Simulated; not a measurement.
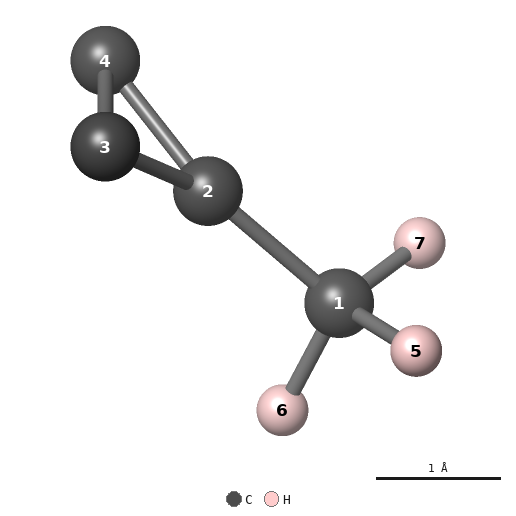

Atoms carry their numbers in the input. The species has charge −1 and is a spin singlet. The geometry was computed by an optimisation with PBE0-D4/def2-TZVPD. No frequency run is at hand to confirm it as a minimum.

What is the geometry at C1?

C1 has 4 neighbours (C2 at 1.48, H5 at 1.10, H6 at 1.10, H7 at 1.10 Å); the arrangement is tetrahedral.

What is the dihedral angle C1–C2–C4–C3?

180° in size, that is anti.

Timing: the PBE0-D4/def2-TZVPD run behind this (7 atoms in its input) needed 14 s (wall time) on 2 threads of Arm Neoverse V2. The host was shared, so the time is rough. The program was a development build.
